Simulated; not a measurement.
# Travelling and decaying states in K₂CdI₄

K₂CdI₄ in the tetragonal space group I4/mmm, a = 5.775 Å and c = 16.842 Å. The states were computed for this cell by LDA. Shown are waves along the normal of the (001) plane, without any component across it: on the right those that travel, on the left how fast the others decay. Energies count from the highest filled level.

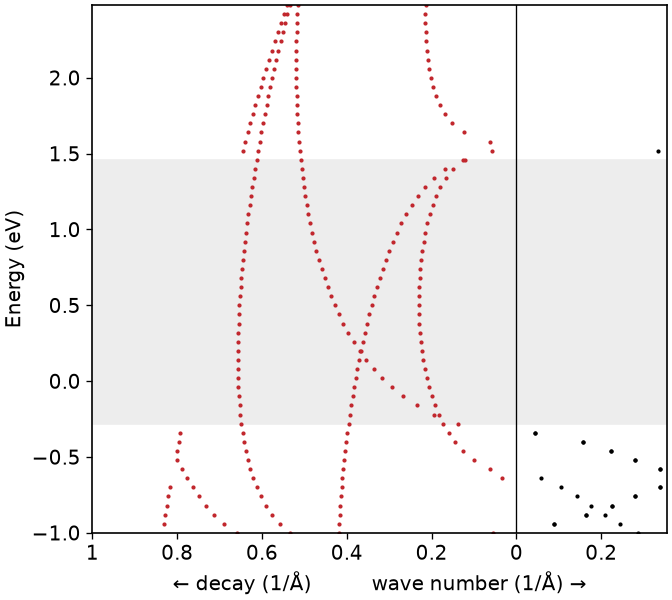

In the shaded range no wave travels along this direction; there every state dies off. The slowest one falls off by a factor e over 4.3 Å where it decays the fastest, 0.8 eV above the lower edge of that range. The chance to tunnel goes with the square of the amplitude: a layer 1.0 nm thick passes of the order of exp(−2 × 0.23 × 10) = 0.01 of the waves at that energy. LDA makes the gap too small as a rule, and with it the decay. The run says nothing on whether this crystal structure is the stable one.

Measured cost: 94 s on 2 threads of Arm Neoverse V1, shared host (SCF and transmission, LDA, K2CdI4, 7 atoms, k-mesh 4×4×4, cutoff 420 eV).
